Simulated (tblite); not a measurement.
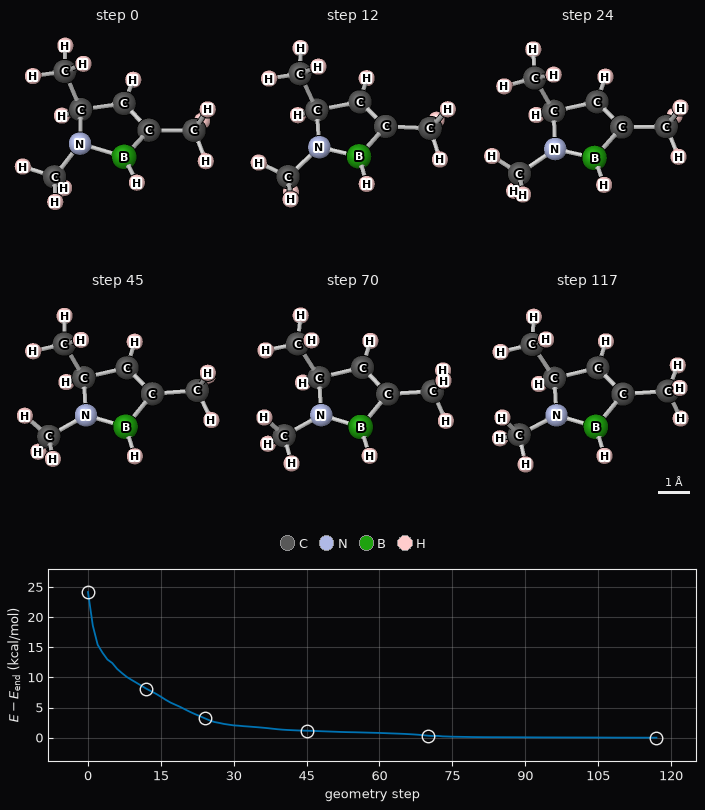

Frames of a relaxation of C$_{6}$H$_{12}$BN, marked on the history of the run. Style: ball-and-stick. Shown at a tilt.

The calculation used GFN2-xTB geometry optimisation, gas phase in tblite. 

**Describe the path.**

After 117 geometry steps the energy has fallen by 24.2 kcal/mol. An H atom moves most after the best rigid fit: 1.31 Å. Largest moves by element: H 1.31 Å, N 0.57 Å, C 0.45 Å, B 0.31 Å. Near-neighbour distances that change, for instance: B–N 1.531 → 1.387 Å, C–N 1.495 → 1.452 Å, B–C 1.527 → 1.563 Å, C–N 1.465 → 1.437 Å. Bond angles that change, for instance: C–N–B 110.3° → 129.9°, C–N–B 102.7° → 112.3°, C–N–C 111.4° → 117.9°. Groups turn about C–C by about 30°. From step 0 to 12: the N atom moves most (0.34 Å), energy −16.0 kcal/mol. From step 12 to 24: an H atom moves most (0.42 Å), energy −4.90 kcal/mol. From step 24 to 45: an H atom moves most (0.35 Å), energy −2.08 kcal/mol. From step 45 to 70: an H atom moves most (0.42 Å), energy −0.82 kcal/mol. From step 70 to 117: an H atom moves most (0.26 Å), energy −0.33 kcal/mol.

| step | E − E(0), kcal/mol |
| --- | --- |
| 0 | 0.00 |
| 1 | -5.58 |
| 2 | -8.75 |
| 3 | -10.07 |
| 4 | -11.19 |
| 5 | -11.78 |
| 6 | -12.75 |
| 7 | -13.45 |
| 8 | -14.09 |
| 9 | -14.59 |
| 10 | -15.06 |
| 16 | -17.88 |
| 21 | -19.88 |
| 27 | -21.71 |
| 33 | -22.31 |
| 38 | -22.68 |
| 44 | -22.99 |
| 49 | -23.13 |
| 55 | -23.27 |
| 61 | -23.41 |
| 66 | -23.58 |
| 72 | -23.87 |
| 78 | -24.04 |
| 83 | -24.09 |
| 89 | -24.10 |
| 94 | -24.12 |
| 100 | -24.13 |
| 106 | -24.15 |
| 111 | -24.16 |
| 117 | -24.17 |

Timing: the GFN2-xTB geometry optimisation behind this (20 atoms in its input) took 1.2 s of wall time on one thread of Arm Neoverse N1, with a peak memory of 0.18 GiB. The host was shared with other jobs, which can slow a run.
